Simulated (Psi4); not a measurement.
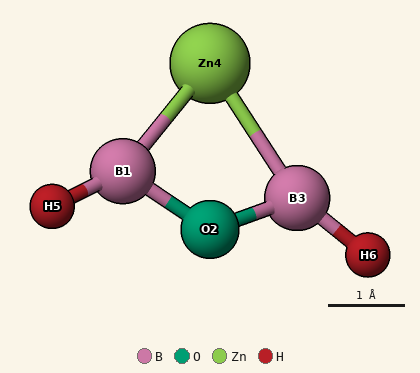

The structure as given in the input (ball-and-stick view, seen at a tilt; atoms are numbered from 1 in the order of the input). Sticks mark near contacts.

# ZnB2H2O: energy and gradient calculation

System: ZnB2H2O.
Method: HF/cc-pVDZ, RHF (Psi4 1.11).

The geometry comes from this level: PBE0-D4/def2-TZVP.

## The input (calc.dat)
```
memory 1600 mb

molecule {
  B     -0.627200     0.542100    -0.897500
  O      0.285900     0.514800     0.146400
  B      0.606500    -0.629100     0.862700
  Zn    -0.811100    -1.552300    -0.460100
  H     -0.822400     1.590100    -1.441800
  H      1.410400    -0.529500     1.743900
  units angstrom
  symmetry c1
}

set basis cc-pVDZ
set reference rhf
set scf_type df

gradient('hf')
```

Run on 1 thread of Intel Xeon @ 2.90GHz (Ice Lake), 16 GiB of memory available, shared host.

Launch command:
```bash
psi4 -i calc.dat -o calc.out -n 1
```

## Output
```
Psi4 1.11 release

gradient() will perform analytic gradient computation.

   => Loading Basis Set <=

    Name: CC-PVDZ
    Role: ORBITAL
    Keyword: BASIS

         ---------------------------------------------------------
                                   SCF
                              RHF Reference
                        1 Threads,   1525 MiB Core
         ---------------------------------------------------------

  ==> Geometry <==

    Molecular point group: c1
    Full point group: C1

    Geometry (in Angstrom), charge = 0, multiplicity = 1:

       Center              X                  Y                   Z               Mass
    ------------   -----------------  -----------------  -----------------  -----------------
         B           -0.175910736538     1.416411336448    -0.636329914737    11.009305360000
         O            0.737189263462     1.389111336448     0.407570085263    15.994914619570
         B            1.057789263462     0.245211336448     1.123870085263    11.009305360000
         ZN          -0.359810736538    -0.677988663552    -0.198929914737    63.929142010000
         H           -0.371110736538     2.464411336448    -1.180629914737     1.007825032230
         H            1.861689263462     0.344811336448     2.005070085263     1.007825032230

  Running in c1 symmetry.

  Rotational constants: A =      0.39319  B =      0.15518  C =      0.11127 [cm^-1]
  Rotational constants: A =  11787.47945  B =   4652.17481  C =   3335.67933 [MHz]
  Nuclear repulsion =  181.900182713959623

  Charge       = 0
  Multiplicity = 1
  Electrons    = 50
  Nalpha       = 25
  Nbeta        = 25

  ==> Algorithm <==

  SCF Algorithm Type is DF.
  DIIS enabled.
  MOM disabled.
  Fractional occupation disabled.
  Guess Type is SAD.
  Energy threshold   = 1.00e-08
  Density threshold  = 1.00e-08
  Integral threshold = 1.00e-12

  ==> Primary Basis <==

  Basis Set: CC-PVDZ
    Blend: CC-PVDZ
    Number of shells: 39
    Number of basis functions: 95
    Number of Cartesian functions: 104
    Spherical Harmonics?: true
    Max angular momentum: 3

   => Loading Basis Set <=

    Name: (CC-PVDZ AUX)
    Role: JKFIT
    Keyword: DF_BASIS_SCF

  ==> Integral Setup <==

  DFHelper Memory: AOs need 0.040 GiB; user supplied 1.118 GiB.
  SCF_SUBTYPE=INCORE selected. In-core MEM_DF algorithm will be used.
  Using in-core AOs.

  ==> MemDFJK: Density-Fitted J/K Matrices <==

    J tasked:                   Yes
    K tasked:                   Yes
    wK tasked:                   No
    Memory [MiB]:              1144
    Algorithm:                 Core
    Schwarz Cutoff:           1E-12
    Mask sparsity (%):       0.0000
    Fitting Condition:        1E-10

   => Auxiliary Basis Set <=

  Basis Set: (CC-PVDZ AUX)
    Blend: CC-PVDZ-JKFIT + DEF2-UNIVERSAL-JKFIT
    Number of shells: 148
    Number of basis functions: 520
    Number of Cartesian functions: 670
    Spherical Harmonics?: true
    Max angular momentum: 6

  Minimum eigenvalue in the overlap matrix is 2.1422007522E-03.
  Reciprocal condition number of the overlap matrix is 3.9345704726E-04.
    Using symmetric orthogonalization.

  ==> Pre-Iterations <==

  SCF Guess: Superposition of Atomic Densities via on-the-fly atomic UHF (no occupation information).

   -------------------------
    Irrep   Nso     Nmo
   -------------------------
     A         95      95
   -------------------------
    Total      95      95
   -------------------------

  ==> Iterations <==

                           Total Energy        Delta E     RMS |[F,P]|

   @DF-RHF iter SAD: -1898.66983799642776   -1.89867e+03   0.00000e+00
   @DF-RHF iter   1: -1901.01405628105999   -2.34422e+00   3.65870e-02 ADIIS/DIIS
   @DF-RHF iter   2: -1858.12618420711146    4.28879e+01   8.11351e-02 ADIIS/DIIS
   @DF-RHF iter   3: -1902.94870600017407   -4.48225e+01   1.40234e-02 ADIIS/DIIS
   @DF-RHF iter   4: -1903.18811805792848   -2.39412e-01   2.29961e-03 ADIIS/DIIS
   @DF-RHF iter   5: -1903.19653793008138   -8.41987e-03   5.89196e-04 ADIIS/DIIS
   @DF-RHF iter   6: -1903.19747110496610   -9.33175e-04   3.24915e-04 ADIIS/DIIS
   @DF-RHF iter   7: -1903.19775523469821   -2.84130e-04   4.95404e-05 DIIS
   @DF-RHF iter   8: -1903.19777320406047   -1.79694e-05   1.89700e-05 DIIS
   @DF-RHF iter   9: -1903.19777502940292   -1.82534e-06   7.91629e-06 DIIS
   @DF-RHF iter  10: -1903.19777544735643   -4.17954e-07   1.53591e-06 DIIS
   @DF-RHF iter  11: -1903.19777547010631   -2.27499e-08   4.74514e-07 DIIS
   @DF-RHF iter  12: -1903.19777547210447   -1.99816e-09   7.54216e-08 DIIS
   @DF-RHF iter  13: -1903.19777547216063   -5.61613e-11   2.34500e-08 DIIS
   @DF-RHF iter  14: -1903.19777547216427   -3.63798e-12   4.64017e-09 DIIS
  Energy and wave function converged.

  ==> Post-Iterations <==

    Orbital Energies [Eh]
    ---------------------

    Doubly Occupied:

       1A   -353.319294     2A    -44.378615     3A    -38.943379
       4A    -38.942695     5A    -38.940689     6A    -20.587678
       7A     -7.639245     8A     -7.639226     9A     -5.655386
      10A     -3.861450    11A     -3.860143    12A     -3.855012
      13A     -1.379158    14A     -0.812516    15A     -0.811441
      16A     -0.806983    17A     -0.797893    18A     -0.796159
      19A     -0.777410    20A     -0.641115    21A     -0.582175
      22A     -0.557216    23A     -0.530588    24A     -0.348636
      25A     -0.287425

    Virtual:

      26A      0.020084    27A      0.040370    28A      0.097910
      29A      0.123120    30A      0.131678    31A      0.176975
      32A      0.181025    33A      0.254243    34A      0.276881
      35A      0.309187    36A      0.309354    37A      0.338700
      38A      0.408587    39A      0.444626    40A      0.459811
      41A      0.524234    42A      0.534049    43A      0.534498
      44A      0.631707    45A      0.691066    46A      0.705761
      47A      0.710275    48A      0.729888    49A      0.758672
      50A      0.783384    51A      0.815489    52A      0.910662
      53A      0.945228    54A      1.001453    55A      1.061880
      56A      1.069946    57A      1.089166    58A      1.122214
      59A      1.140626    60A      1.268081    61A      1.275457
      62A      1.368143    63A      1.425527    64A      1.430528
      65A      1.466232    66A      1.578488    67A      1.613913
      68A      1.694152    69A      1.751423    70A      1.866932
      71A      1.911055    72A      1.952872    73A      2.051734
      74A      2.204298    75A      2.286281    76A      2.510040
      77A      2.621242    78A      2.650331    79A      3.139800
      80A      3.200283    81A      3.338969    82A      3.576690
      83A      3.602747    84A      4.178113    85A      4.200951
      86A      4.224007    87A      4.423505    88A      4.462439
      89A      5.910485    90A      5.916483    91A      5.918198
      92A      5.921695    93A      5.938881    94A      5.951737
      95A      5.998569

    Final Occupation by Irrep:
              A
    DOCC [    25 ]
    NA   [    25 ]
    NB   [    25 ]

  @DF-RHF Final Energy: -1903.19777547216427

   => Energetics <=

    Nuclear Repulsion Energy =            181.9001827139596230
    One-Electron Energy =               -3016.6928615516067111
    Two-Electron Energy =                 931.5949033654828781
    Total Energy =                      -1903.1977754721642668

Computation Completed

Properties will be evaluated at   0.000000,   0.000000,   0.000000 [a0]

Properties computed using the SCF density matrix

 Multipole Moments:

 ------------------------------------------------------------------------------------
     Multipole            Electronic (a.u.)      Nuclear  (a.u.)        Total (a.u.)
 ------------------------------------------------------------------------------------

 L = 1.  Multiply by 2.5417464519 to convert [e a0] to [Debye]
 Dipole X            :         -2.3623001            1.8957037           -0.4665965
 Dipole Y            :         -4.4519645            3.5726535           -0.8793110
 Dipole Z            :         -1.3063865            1.0484281           -0.2579584
 Magnitude           :                                                    1.0283203

 ------------------------------------------------------------------------------------

	total time  =          9 seconds =       0.15 minutes

         ------------------------------------------------------------
                                   SCF GRAD
         ------------------------------------------------------------

  ==> Geometry <==

    Molecular point group: c1
    Full point group: C1

    Geometry (in Angstrom), charge = 0, multiplicity = 1:

       Center              X                  Y                   Z               Mass
    ------------   -----------------  -----------------  -----------------  -----------------
         B           -0.175910736538     1.416411336448    -0.636329914737    11.009305360000
         O            0.737189263462     1.389111336448     0.407570085263    15.994914619570
         B            1.057789263462     0.245211336448     1.123870085263    11.009305360000
         ZN          -0.359810736538    -0.677988663552    -0.198929914737    63.929142010000
         H           -0.371110736538     2.464411336448    -1.180629914737     1.007825032230
         H            1.861689263462     0.344811336448     2.005070085263     1.007825032230

  Nuclear repulsion =  181.900182713959623

  ==> Basis Set <==

  Basis Set: CC-PVDZ
    Blend: CC-PVDZ
    Number of shells: 39
    Number of basis functions: 95
    Number of Cartesian functions: 104
    Spherical Harmonics?: true
    Max angular momentum: 3

  ==> DFJKGrad: Density-Fitted SCF Gradients <==

    Gradient:                    1
    J tasked:                  Yes
    K tasked:                  Yes
    wK tasked:                  No
    Integrals threads:           1
    Memory [MiB]:             1144
    Schwarz Cutoff:          1E-12
    Fitting Condition:       1E-10

   => Auxiliary Basis Set <=

  Basis Set: (CC-PVDZ AUX)
    Blend: CC-PVDZ-JKFIT + DEF2-UNIVERSAL-JKFIT
    Number of shells: 148
    Number of basis functions: 520
    Number of Cartesian functions: 670
    Spherical Harmonics?: true
    Max angular momentum: 6

  -Total Gradient:
     Atom            X                  Y                   Z
    ------   -----------------  -----------------  -----------------
       1       -0.000633557891    -0.002445133881     0.000019914580
       2       -0.001595083098    -0.002965659569    -0.000884722707
       3       -0.001500613630    -0.001638684139    -0.001214680520
       4        0.003710999408     0.007003561274     0.002057604271
       5        0.000451946145    -0.000399102928     0.000642532548
       6       -0.000433690966     0.000445019211    -0.000620648191

	total time  =          6 seconds =       0.10 minutes

    Psi4 run time: 0:00:14.30
```

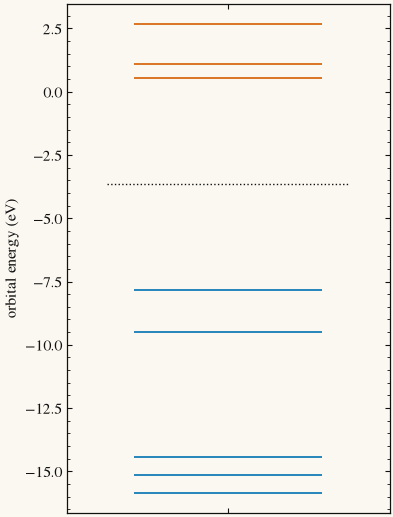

Orbital energies near the frontier; the dotted line parts filled from empty levels, and levels within 0.02 eV of each other stand side by side. Highest filled −7.82 eV, lowest empty 0.55 eV, 8.37 eV apart.

## Summary

| quantity | value |
| --- | --- |
| outcome | converged |
| total energy | −1903.197775 hartree |
| basis functions | 95 |
| largest force | 0.421 eV/Å |
| HOMO | −7.82 eV |
| LUMO | 0.55 eV |
| dipole moment | 2.61 D |
| wall time | 15 s |
| peak memory | 0.73 GiB |
